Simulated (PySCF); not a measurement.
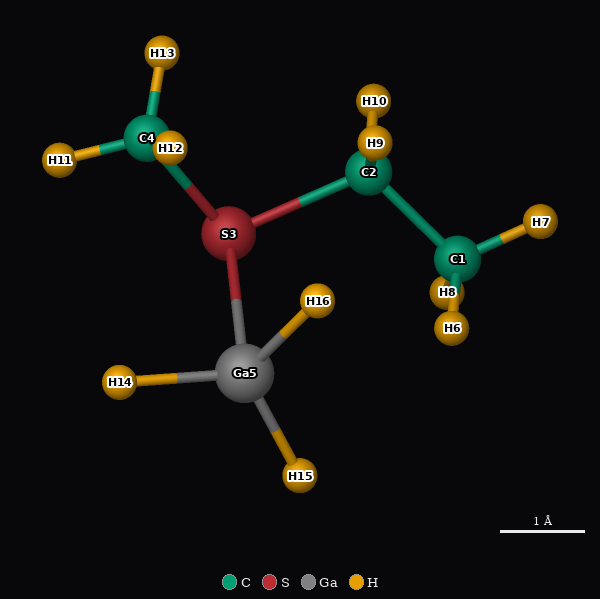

Fig. 1: The structure (ball-and-stick view, seen at a tilt; atoms are numbered from 1 in the order of the input). Sticks mark near contacts. Bond lengths as drawn: C–C 1.52 Å, C–H 1.09 Å, C–S 1.82 to 1.84 Å, Ga–H 1.54 to 1.56 Å and Ga–S 2.47 Å.

NMR shielding calculation of C3H11GaS

C3H11GaS, computed with GIAO BHandHLYP/def2-SVPD NMR shielding, non-relativistic, gas phase (PySCF 2.14.0).

The geometry comes from this level: GFN2-xTB. It belongs to a series of runs on one base structure; here: BHandHLYP/def2-SVPD; level_shift 0.2. Figures and captions count atoms from 1; the log counts them from 0 in places.

The input
```
{"job": {"kind": "nmr", "xc": "BHandHLYP", "basis": "def2-SVPD", "pop": false, "scf": {"level_shift": 0.2}}, "charge": 0, "multiplicity": 1}
C      1.901361    -0.942155    -0.148493
C      1.222875     0.410713    -0.079178
S     -0.341149     0.374108    -1.039528
C     -1.219464     1.758671    -0.260478
Ga    -1.497347    -1.304152     0.348224
H      1.266831    -1.704044     0.314278
H      2.850023    -0.906177     0.383606
H      2.090343    -1.223924    -1.182482
H      0.966001     0.665333     0.950860
H      1.842961     1.194267    -0.515653
H     -2.128575     1.918608    -0.834288
H     -1.471962     1.507388     0.771906
H     -0.590912     2.642936    -0.305846
H     -2.956003    -0.851370     0.116096
H     -1.060510    -2.658094    -0.241677
H     -0.882073    -0.873166     1.711243
```

The first line tells a small driver script what to run in PySCF; the rest is the geometry in Å.

Run on 1 CPU thread, shared host.

Run as:
```bash
OMP_NUM_THREADS=1 python <driver script> task.json out
```

The program's output
```
final grid: 117752 points
cycle   1  E = -2443.3567370833  dE = -2.479e-01  |g| = 4.089e-01  |ddm| = 4.490e+00
cycle   2  E = -2443.3930188371  dE = -3.628e-02  |g| = 2.620e-01  |ddm| = 8.006e-01
cycle   3  E = -2443.4030313063  dE = -1.001e-02  |g| = 4.673e-02  |ddm| = 3.561e-01
cycle   4  E = -2443.4035528824  dE = -5.216e-04  |g| = 2.343e-02  |ddm| = 1.330e-01
cycle   5  E = -2443.4037100077  dE = -1.571e-04  |g| = 4.643e-03  |ddm| = 4.463e-02
cycle   6  E = -2443.4037231733  dE = -1.317e-05  |g| = 1.504e-03  |ddm| = 1.621e-02
cycle   7  E = -2443.4037250214  dE = -1.848e-06  |g| = 5.755e-04  |ddm| = 5.644e-03
cycle   8  E = -2443.4037252972  dE = -2.757e-07  |g| = 1.951e-04  |ddm| = 2.411e-03
cycle   9  E = -2443.4037253326  dE = -3.541e-08  |g| = 6.799e-05  |ddm| = 8.389e-04
cycle  10  E = -2443.4037253372  dE = -4.684e-09  |g| = 2.372e-05  |ddm| = 3.161e-04
cycle  11  E = -2443.4037253378  dE = -5.948e-10  |g| = 1.015e-05  |ddm| = 1.278e-04
level shift removed, Fock matrix diagonalised once more
converged SCF energy = -2443.4037253378

GIAO shielding tensors (ppm)
atom      isotropic    diamagn.    paramagn.     s11        s22        s33       span
  0 C      181.871     253.080     -71.209    173.545    180.140    191.927     18.383
  1 C      153.647     249.820     -96.173    129.450    150.352    181.140     51.690
  2 S      636.287    1058.056    -421.769    498.700    589.437    820.724    322.024
  3 C      168.153     237.236     -69.083    153.700    159.640    191.119     37.419
  4 Ga    1653.560    2638.461    -984.901   1603.193   1661.457   1696.030     92.837
  5 H       29.732      33.308      -3.576     23.384     31.510     34.304     10.920
  6 H       30.695      23.730       6.965     25.949     27.267     38.868     12.918
  7 H       30.935      29.579       1.356     26.615     28.732     37.459     10.844
  8 H       29.752      35.245      -5.493     25.775     28.975     34.507      8.732
  9 H       29.069      36.613      -7.544     23.481     27.664     36.061     12.580
 10 H       29.821      28.523       1.298     25.258     26.087     38.118     12.860
 11 H       29.459      30.931      -1.472     23.868     29.738     34.770     10.902
 12 H       29.939      28.750       1.189     24.412     27.285     38.120     13.709
 13 H       27.764      29.870      -2.106     20.798     24.203     38.290     17.492
 14 H       27.496      29.816      -2.320     20.579     23.634     38.274     17.695
 15 H       27.976      31.676      -3.700     21.512     25.618     36.799     15.287
```

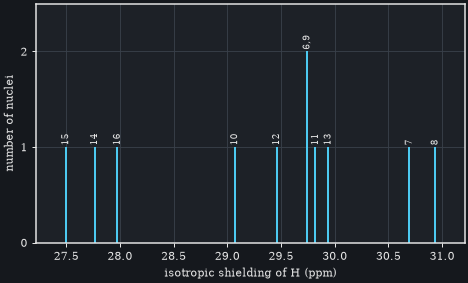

Fig. 2: Isotropic shieldings of the hydrogen nuclei in this fixed geometry, labelled by atom number; shielding grows to the right, so chemical shift grows to the left. The least shielded is H15 (27.5 ppm), the most shielded H8 (30.9 ppm).

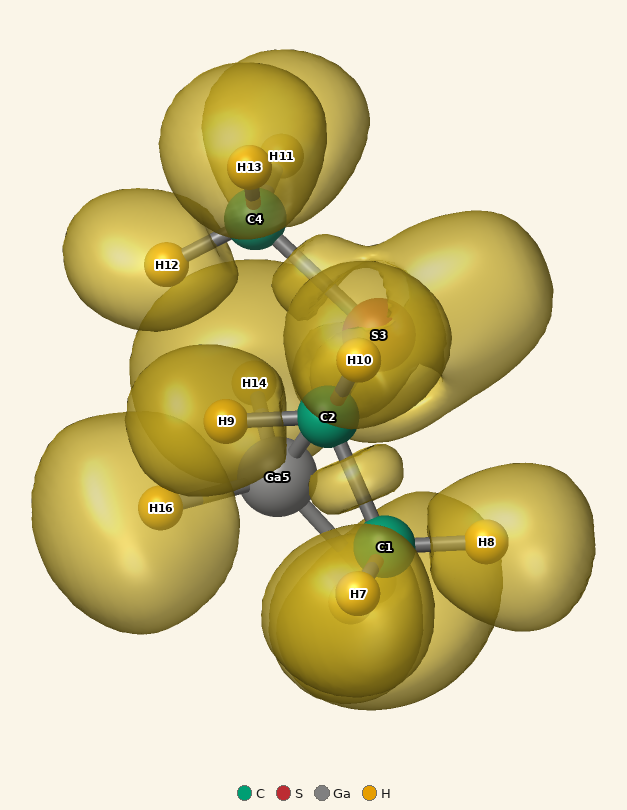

Fig. 3: Isosurface of the ELF at 0.75 (yellow), seen at an oblique angle. Only the valence region is drawn (cores and ρ < 0.01 e/Å³ removed).

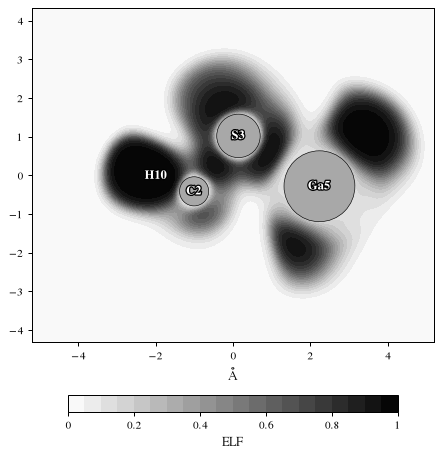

Fig. 4: ELF on the plane of atoms C2, S3 and Ga5. Grey discs, where drawn, cover atomic cores. Atoms in the plane: C, S, Ga and H. Ga–S (2.47 Å): the ELF peaks at about 0.95 in the valence shell of S, 0.9 Å from its nucleus, and is about 0.60 at the midpoint. C–H (1.09 Å): the ELF climbs to about 1 towards the hydrogen, as it does in any bond to H; a covalent bond by its length.

Summary

- outcome: converged
- total energy: −2443.403725 hartree
- HOMO: −8.76 eV
- LUMO: 0.69 eV
- dipole moment: 4.48 D
- isotropic shielding, C: 153.6 to 181.9 ppm
- isotropic shielding, S: 636.3 ppm
- isotropic shielding, Ga: 1653.6 ppm
- isotropic shielding, H: 27.5 to 30.9 ppm
- wall time: 38 s
- peak memory: 0.91 GiB

Settings chosen away from the usual ones: BHandHLYP/def2-SVPD; level_shift 0.2. Spin–orbit coupling is left out, which matters for the heavy atoms.

Hardware used: one thread of Arm Neoverse V1. The machine was shared with other jobs.
